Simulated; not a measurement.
**MoSO (1T monolayer (Janus) type, one sheet): optics inputs, tried as typed**

Which of these optics inputs for MoSO (1T monolayer (Janus) type, one sheet) end well? Each is run as it stands.

Method: plane waves, PAW; the settings change from run to run, as each input shows.

**1. The system as given**

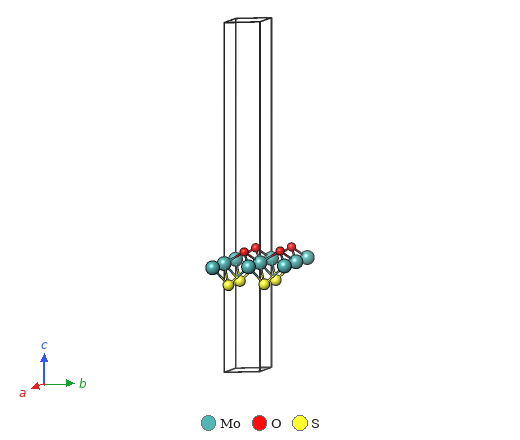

Start, viewed slightly off an axis; molybdenum teal, oxygen red, sulfur yellow. 2×2×1 cells are drawn. Atoms on the faces are drawn again on the opposite ones.

Structure file:

```
Mo O S
1.0
     3.07134    0.00000    0.00000
    -1.53567    2.65986    0.00000
     0.00000    0.00000   29.52567
Mo O S
1 1 1
Cartesian
  0.0000 0.0000 9.1895
  0.0000 1.7732 10.2345
  1.5357 0.8866 7.5760
```

The cell was relaxed beforehand with r2SCAN; those runs aren't shown. No spin polarisation is used; should the compound be magnetic, its bands and low-energy spectrum would differ. The cell holds one sheet and vacuum, and is periodic in the plane alone; ε, where given, is a mean over the whole height of the cell, so ε₂ and ε₁ − 1 scale inversely with that height and aren't the sheet's own values.

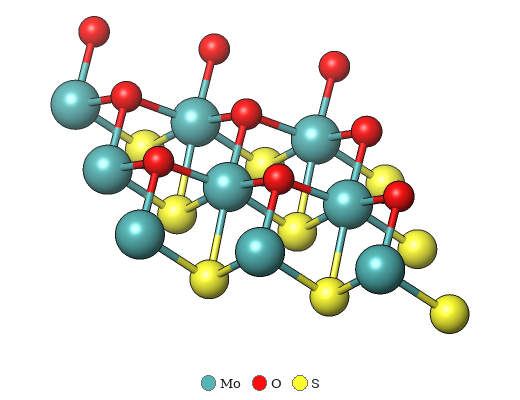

A patch of 3×3 cells of the sheet, seen at a slant, without the cell.

For scale, an earlier run with the standard settings (PBE, 9×9×1, gaussian width 0.1 eV, scissors 0 eV) gave tallest peak of ε₂: 14.0 at 0.60 eV.

**2. Input 1**

input.yaml reads:

```yaml
crystal:
  lattice:
    - [3.071344687, 0.0, 0.0]
    - [-1.5356723435, 2.6598625227, 0.0]
    - [0.0, 0.0, 29.5256748568]
  atoms:
    - { symbol: Mo, position: [0.0, 0.0, 0.3112367552] }
    - { symbol: O, position: [0.3333333333, 0.6666666667, 0.3466306257] }
    - { symbol: S, position: [0.6666666667, 0.3333333333, 0.256590972] }
  periodic: [true, true, false]
kpoints:
  mp_grid: { grid: [6, 6, 1] }
hamiltonian:
  xc: pbe
scf:
  occupations: { method: fermi_dirac, width: 0.02 }
output:
  optics:
    e_range: [0, 15]
    de: 40
    sigma: 0.15
    scissors: 0
    scheme: fermi_dirac
    drude_damping: 0.2
    bands: { spectra_wanted_up_to: 15 }
```

The run is started by

```sh
dft run input.yaml --threads 2 --pin off --max-ram 29491MiB --backend cpu --events-out ev --progress --plain --runs-dir out
```

The program printed, cut to the lines that bear on the results:

```text
[...]
Pseudopotentials: kind: paw
Pseudopotential: Mo, paw, valence charge 14, recommended cutoff 420 eV (normal), Mo.paw
Pseudopotential: O, paw, valence charge 6, recommended cutoff 420 eV (normal), O.paw
Pseudopotential: S, paw, valence charge 6, recommended cutoff 420 eV (normal), S.paw
Functional definition: PBE
[...]
Crystal: 3 atoms, lattice volume = 241.206 Å³
Basis set: ecut = 420 eV, 4683 PW (Γ)
Bands: 17, of which v1, the nominal top of the filled ones, is band 13 counted from 1 (12 counted from 0)
Symmetry: 6 space group operations
Space group: P3m1 (ITA 156), of the structure as read, at distance tolerance 6.2e-5 Å
k-points: 7 of 36 (time reversal used)
[...]
SCF iter   1: F=—  HF=-6426.204467 eV  |F-HF|=—  |Δ(HF+E_count)|=         —  Δρ=3.76e-3  dr2=1.99e-2  ethr=1.77e-3  ⟨swp⟩=15.3  Hψ=1226  notcnv=0
[...]
SCF iter  10: F=-6426.203905 eV  HF=-6426.203905 eV  |F-HF|=1.82e-11  |Δ(HF+E_count)|=  1.15e-10  Δρ=4.63e-8  dr2=3.30e-12  ethr=1.00e-12  ⟨swp⟩=6.4  Hψ=489  notcnv=0
[...]
NSCF: frozen V_eff on 7 k-points
[...]
SCF converged after 10 iterations
Free energy (F): -6426.203905 eV
[...]
E sigma→0 (E₀):  -6426.203710 eV
Entropy (-TS):   -0.000389 eV (-0.130 meV/atom)
Fermi energy:    -5.258715 eV
[...]
--- Band table (eV; the first three rows and the last of 7) ---
  k-point 0: bands = ["-67.5733", "-41.6144", "-41.4677", "-41.4677", "-24.7792", "-20.0072", "-12.1845", "-11.3517", "-11.3517", "-9.0594", "-6.3196", "-6.3196", "-6.1954", "-6.1954", "-5.3233", "-1.6495", "-1.6495"]
[...]
  the weakly bound empty levels are not read free of the cell's end (no_gap_told)
```

Wall time 19 s (2 threads of AMD EPYC 7R13 (Zen 3), shared host); peak memory 1.3 GiB.

Diagnosis: The run ended without an error, but left no usable result. The energy step is wider than the whole range. Fix: take a step of about 0.05 eV.

**3. Input 2**

Changes to input.yaml since step 2:

```diff
@@ -11,5 +11,5 @@
 kpoints:
-  mp_grid: { grid: [6, 6, 1] }
+  mp_grid: { grid: [1, 1, 1] }
 hamiltonian:
-  xc: pbe
+  xc: pbesol
 scf:
@@ -18,8 +18,8 @@
   optics:
-    e_range: [0, 15]
-    de: 40
-    sigma: 0.15
+    e_range: [0, 20]
+    de: 0.05
+    sigma: 0.25
     scissors: 0
     scheme: fermi_dirac
-    drude_damping: 0.2
-    bands: { spectra_wanted_up_to: 15 }
+    drude_damping: 0.1
+    bands: auto
```

The run is started by

```sh
dft run input.yaml --threads 2 --pin off --max-ram 29491MiB --backend cpu --events-out ev --progress --plain --runs-dir out
```

The program printed:

```text
Engine: dft, x86_64-unknown-linux-gnu
[... 4 set-up lines as earlier in the session ...]
Functional definition: PBEsol
  exchange = pbesol_x
  correlation = pbesol_c
Crystal: 3 atoms, lattice volume = 241.206 Å³
Basis set: ecut = 420 eV, 4683 PW (Γ)
Bands: 17, of which v1, the nominal top of the filled ones, is band 13 counted from 1 (12 counted from 0)
[... 2 set-up lines as earlier in the session ...]
k-points: 1
Non-local potential: Mo, projectors of the file, l = 0: 3, l = 1: 2, l = 2: 2, l = 3: 1
Non-local potential: O, projectors of the file, l = 0: 2, l = 1: 2, l = 2: 1
Non-local potential: S, projectors of the file, l = 0: 2, l = 1: 2, l = 2: 2
PAW form: soft (Blöchl's): semilocal exchange-correlation on the pseudo side does not see the compensation charge
PAW frozen core: Mo, regenerated for the run's functional, and the local potential with it (the file was generated under x = pbe(κ = 0.804, μ = 0.2195149727645171), c = pbe(β = 0.06672455060314922))
PAW frozen core: O, regenerated for the run's functional, and the local potential with it (the file was generated under x = pbe(κ = 0.804, μ = 0.2195149727645171), c = pbe(β = 0.06672455060314922))
PAW frozen core: S, regenerated for the run's functional, and the local potential with it (the file was generated under x = pbe(κ = 0.804, μ = 0.2195149727645171), c = pbe(β = 0.06672455060314922))
PAW one-centre angular grid: Mo, 590 points (default); XC on 64 Gauss nodes
PAW one-centre angular grid: O, 110 points (default); XC on 64 Gauss nodes
PAW one-centre angular grid: S, 110 points (default); XC on 64 Gauss nodes
Initial density: superposition of atomic densities (neutral atoms: chi_scale 0, normalization atom), corrected by the library's trained network
Initial wavefunctions: pseudopotential atomic-orbital guess
Functional: x = pbesol(κ = 0.804, μ = 0.12345679012345678), c = pbesol(β = 0.046)
SCF iter   1: F=—  HF=-6337.023210 eV  |F-HF|=—  |Δ(HF+E_count)|=         —  Δρ=4.88e-2  dr2=1.50e1  ethr=1.77e-3  ⟨swp⟩=13.0  Hψ=162  notcnv=0
preconditioner: auto → LDOS  [insulator: Δε(μ)=0.869 eV  Ē_g=8.497 eV  σ=0.020 eV  W_gap=0.52  n_scr=16 (ndim 8)  ℏωp=10.1 eV  f_vac=0.793  D(μ)=53.01/eV (n_scr^D=976)  ε∞_Penn≈2.4  β→1.0]
SCF iter   2: F=—  HF=-6336.681737 eV  |F-HF|=—  |Δ(HF+E_count)|=   3.41e-1  Δρ=4.73e-2  dr2=4.70e0  ethr=1.77e-3  ⟨swp⟩=5.0  Hψ=60  notcnv=0
SCF iter   3: F=—  HF=-6336.182826 eV  |F-HF|=—  |Δ(HF+E_count)|=   4.99e-1  Δρ=1.71e-2  dr2=7.99e-1  ethr=1.77e-3  ⟨swp⟩=3.0  Hψ=45  notcnv=0
SCF iter   4: F=—  HF=-6336.185262 eV  |F-HF|=—  |Δ(HF+E_count)|=   2.44e-3  Δρ=1.01e-2  dr2=5.18e-1  ethr=1.77e-3  ⟨swp⟩=4.0  Hψ=39  notcnv=0
SCF iter   5: F=—  HF=-6336.196600 eV  |F-HF|=—  |Δ(HF+E_count)|=   1.13e-2  Δρ=8.66e-3  dr2=2.60e-1  ethr=1.77e-3  ⟨swp⟩=3.0  Hψ=35  notcnv=0
SCF iter   6: F=—  HF=-6336.192265 eV  |F-HF|=—  |Δ(HF+E_count)|=   4.33e-3  Δρ=5.75e-3  dr2=9.47e-2  ethr=1.00e-3  ⟨swp⟩=2.0  Hψ=18  notcnv=0
SCF iter   7: F=—  HF=-6336.205830 eV  |F-HF|=—  |Δ(HF+E_count)|=   1.36e-2  Δρ=2.88e-3  dr2=3.37e-2  ethr=3.64e-4  ⟨swp⟩=3.0  Hψ=38  notcnv=0
SCF iter   8: F=—  HF=-6336.203244 eV  |F-HF|=—  |Δ(HF+E_count)|=   2.59e-3  Δρ=2.21e-3  dr2=1.27e-2  ethr=1.29e-4  ⟨swp⟩=4.0  Hψ=38  notcnv=0
SCF iter   9: F=—  HF=-6336.202521 eV  |F-HF|=—  |Δ(HF+E_count)|=   7.23e-4  Δρ=1.56e-3  dr2=5.30e-3  ethr=4.89e-5  ⟨swp⟩=3.0  Hψ=29  notcnv=0
SCF iter  10: F=—  HF=-6336.202675 eV  |F-HF|=—  |Δ(HF+E_count)|=   1.53e-4  Δρ=8.81e-4  dr2=1.18e-3  ethr=2.04e-5  ⟨swp⟩=3.0  Hψ=33  notcnv=0
SCF iter  11: F=—  HF=-6336.204146 eV  |F-HF|=—  |Δ(HF+E_count)|=   1.47e-3  Δρ=4.22e-4  dr2=2.80e-4  ethr=4.54e-6  ⟨swp⟩=3.0  Hψ=41  notcnv=0
SCF iter  12: F=—  HF=-6336.204365 eV  |F-HF|=—  |Δ(HF+E_count)|=   2.19e-4  Δρ=3.15e-4  dr2=4.91e-4  ethr=1.08e-6  ⟨swp⟩=3.0  Hψ=37  notcnv=0
SCF iter  13: F=—  HF=-6336.204524 eV  |F-HF|=—  |Δ(HF+E_count)|=   1.58e-4  Δρ=1.87e-4  dr2=2.02e-4  ethr=1.08e-6  ⟨swp⟩=4.0  Hψ=27  notcnv=0
SCF iter  14: F=—  HF=-6336.204612 eV  |F-HF|=—  |Δ(HF+E_count)|=   8.80e-5  Δρ=1.14e-4  dr2=1.35e-4  ethr=7.78e-7  ⟨swp⟩=2.0  Hψ=18  notcnv=0
SCF iter  15: F=—  HF=-6336.204593 eV  |F-HF|=—  |Δ(HF+E_count)|=   1.90e-5  Δρ=9.05e-5  dr2=5.42e-5  ethr=5.19e-7  ⟨swp⟩=3.0  Hψ=27  notcnv=0
SCF iter  16: F=—  HF=-6336.204645 eV  |F-HF|=—  |Δ(HF+E_count)|=   5.24e-5  Δρ=5.91e-5  dr2=1.81e-5  ethr=2.09e-7  ⟨swp⟩=3.0  Hψ=24  notcnv=0
SCF iter  17: F=—  HF=-6336.204651 eV  |F-HF|=—  |Δ(HF+E_count)|=   5.83e-6  Δρ=4.94e-5  dr2=1.63e-5  ethr=6.94e-8  ⟨swp⟩=2.0  Hψ=25  notcnv=0
SCF iter  18: F=—  HF=-6336.204648 eV  |F-HF|=—  |Δ(HF+E_count)|=   2.50e-6  Δρ=3.72e-5  dr2=6.69e-6  ethr=6.26e-8  ⟨swp⟩=3.0  Hψ=27  notcnv=0
SCF iter  19: F=—  HF=-6336.204658 eV  |F-HF|=—  |Δ(HF+E_count)|=   9.64e-6  Δρ=2.11e-5  dr2=6.94e-7  ethr=2.57e-8  ⟨swp⟩=4.0  Hψ=33  notcnv=0
SCF iter  20: F=—  HF=-6336.204658 eV  |F-HF|=—  |Δ(HF+E_count)|=   1.72e-7  Δρ=1.12e-5  dr2=5.62e-7  ethr=2.67e-9  ⟨swp⟩=3.0  Hψ=28  notcnv=0
SCF iter  21: F=—  HF=-6336.204659 eV  |F-HF|=—  |Δ(HF+E_count)|=   7.73e-7  Δρ=6.02e-6  dr2=1.48e-7  ethr=2.16e-9  ⟨swp⟩=2.0  Hψ=27  notcnv=0
SCF iter  22: F=—  HF=-6336.204659 eV  |F-HF|=—  |Δ(HF+E_count)|=   9.48e-8  Δρ=2.95e-6  dr2=3.13e-8  ethr=5.70e-10  ⟨swp⟩=3.0  Hψ=41  notcnv=0
SCF iter  23: F=—  HF=-6336.204659 eV  |F-HF|=—  |Δ(HF+E_count)|=   3.58e-8  Δρ=2.36e-6  dr2=1.45e-8  ethr=1.20e-10  ⟨swp⟩=2.0  Hψ=29  notcnv=0
SCF iter  24: F=—  HF=-6336.204659 eV  |F-HF|=—  |Δ(HF+E_count)|=   1.94e-8  Δρ=1.61e-6  dr2=1.01e-8  ethr=5.58e-11  ⟨swp⟩=3.0  Hψ=39  notcnv=0
SCF iter  25: F=—  HF=-6336.204659 eV  |F-HF|=—  |Δ(HF+E_count)|=   2.37e-9  Δρ=7.36e-7  dr2=2.12e-9  ethr=3.89e-11  ⟨swp⟩=3.0  Hψ=29  notcnv=0
SCF iter  26: F=—  HF=-6336.204659 eV  |F-HF|=—  |Δ(HF+E_count)|=   1.22e-9  Δρ=4.19e-7  dr2=4.32e-10  ethr=8.14e-12  ⟨swp⟩=3.0  Hψ=26  notcnv=0
SCF iter  27: F=—  HF=-6336.204659 eV  |F-HF|=—  |Δ(HF+E_count)|=   1.87e-9  Δρ=2.28e-7  dr2=1.18e-10  ethr=1.66e-12  ⟨swp⟩=3.0  Hψ=33  notcnv=0
SCF iter  28: F=-6336.204659 eV  HF=-6336.204659 eV  |F-HF|=1.55e-10  |Δ(HF+E_count)|=  1.49e-10  Δρ=8.68e-8  dr2=8.29e-12  ethr=1.00e-12  ⟨swp⟩=5.0  Hψ=98  notcnv=0
SCF 1 converged in 28 iterations: F = -6336.204659 eV  dr2 = 8.29e-12
NSCF: frozen V_eff on 1 k-points
Optics k sum: 0 of 1 k-points
[...]
NSCF: frozen V_eff on 1 k-points
Optics k sum: 0 of 1 k-points
[...]
output.optics: what the bands over the 247 summed would add to eps1, eps2 and the energy-loss function is held between a lower and an upper bound (1 Lanczos step). eps1, eps2 and their loss function (loss_summed_bands) are given on every row as the summed bands alone make them. Along an axis, on a row where the two bounds hold the loss function to about 1 % of the greater of itself and 0.5 % of |1/eps|, its cell (loss_completed) is given, with the completed eps1 and eps2 that it is formed of (a cell that is left empty reads nan in the table and null in the record). The two bounds hold it so along every axis on all 400 rows up to 20.000 eV. The run works to bound the rows up to 26.498 eV and no higher ones: a peak of the loss function over that energy may be left empty with no warning. To have the run work for it, set output.optics.bands.spectra_wanted_up_to to a higher energy. To bound the rows up to 26.498 eV, whichever of them the table shows (the first pass's bands fell short of that, or broke a premise of the two bounds), the run solved the spectra's band pass at 138 and 247 bands: the last count reaches them. perfect_screening_sum, loss_f_sum_n_eff and, beside carriers, perfect_screening_limit are those of loss_summed_bands: over the bounded function the two sums would run over rows that are not all bounded, and lack what the bands left out lay past the top of the energy grid. Bounded is said of the bands left out alone, which are those that the basis at basis.ecutwfc holds: it says nothing of that cutoff, of the k-point mesh, of what the sum inside its cells errs by (eps2_relative_error), of the factors of all_electron_strengths, nor of how far the SCF is converged. The bands left out are taken at the k-points, and what their mean over the points' cells stands off that by is in neither bound: what is assumed of it, which the test of a row counts in, is 0.04 % of |eps| at the most among the values given; a lone k-point or star has no spread of its own, and two or three are taken to part by no less than one; an output.optics.nscf_kmesh whose points fall into four stars or more gives its own (unshifted, two points a side of a simple cubic cell, which gave two of 64 atoms their empty rows back, and three of a face- or body-centred one)
SCF converged after 28 iterations
Free energy (F): -6336.204659 eV
Harris-Foulkes:  -6336.204659 eV  (|F-HF|=1.55e-10)
Internal energy: -6336.149207 eV  (E = F + TS)
E sigma→0 (E₀):  -6336.176933 eV
Entropy (-TS):   -0.055452 eV (-18.484 meV/atom)
Fermi energy:    -5.279144 eV
--- Per-component energies (eV) ---
  E_band       = -578.835941
  E_kinetic    = 738.209365
  E_local      = -47864.124488  (includes V_loc(G=0)·N_el)
  E_nonlocal   = 222.681330
  E_hartree    = 23460.511455
  E_xc         = -351.690586
  E_vxc        = -409.606914  (∫ρ·V_xc dr)
  E_paw        = -3881.432670  (= ΣΔE_a)
  E_vpaw       = -187.020623  (= ΣTr[D̂ρ^β])
  E_aug_tail   = 0.002544  (compensation charges beyond the density's cutoff)
  E_ewald      = 21339.387305
  E_core_change = 0.306537  (= ΣΔE_core)
  E_smearing   = -0.055452  (= −TS)
  E_closure    = -0.000000  (closes the sum)
  Σ components = -6336.204659   (vs F -6336.204659, Δ=0.00e0)
--- Band table (eV) ---
  k-point 0: bands = ["-66.1713", "-40.7583", "-39.9300", "-39.9300", "-24.4381", "-19.4147", "-11.9056", "-10.7555", "-10.7555", "-8.6970", "-5.6914", "-5.6914", "-5.2791", "-5.2791", "-4.9470", "-1.3692", "-0.9519"]
  the weakly bound empty levels are not read free of the cell's end (no_gap_told)
```

Run time: 23 s. Hardware: 2 threads of AMD EPYC 7R13 (Zen 3), shared host; peak memory 0.81 GiB.

optics.tsv begins:

```
# eps2_relative_error = 0.0955
# drude_weight_relative_error = 1.2765
# drude_damping_ev = 1e-1
# drude_plasma_energy_squared_ev2(xx yy zz xy xz yz) = 1.691460 1.691460 0.000000 0.000000 0.000000 0.000000
# drude_plasma_energy_ev(xx yy zz) = 1.300561 1.300561 0.000000
# f_sum_n_eff(xx yy zz) = 22.251041 22.251041 22.280061 of n_electrons = 26.000000
# n_bands = 247
# n_bands_set_by = photon_energy
# valid_up_to_ev = 36.171570
```

The dielectric function from optics.tsv (yy equals xx), one row in 25 (narrow peaks fall between the rows):

```tsv
E (eV)	ε₂ xx	ε₂ zz	ε₁ xx	ε₁ zz
0.05	271.26	0.00	-123.84	2.20
1.30	6.49	0.09	0.31	2.23
2.55	1.11	0.13	0.44	2.36
3.80	1.04	0.56	1.36	2.65
5.05	0.86	1.20	1.64	2.48
6.30	1.95	1.78	1.66	1.86
7.55	1.16	1.51	0.35	1.19
8.80	0.77	1.32	0.88	1.06
10.05	0.86	1.11	0.60	0.46
11.30	0.55	0.73	0.54	0.50
12.55	0.39	0.50	0.64	0.50
13.80	0.36	0.37	0.71	0.61
15.05	0.28	0.27	0.68	0.68
16.30	0.22	0.23	0.74	0.70
17.55	0.19	0.18	0.77	0.76
18.80	0.16	0.16	0.79	0.79
```

**Diagnosis.** The run ends without an error, but its result can't be used. The mesh is a single k point. To mend it, use a mesh like that of the sound run.

(Continued in part 2 of 2.)
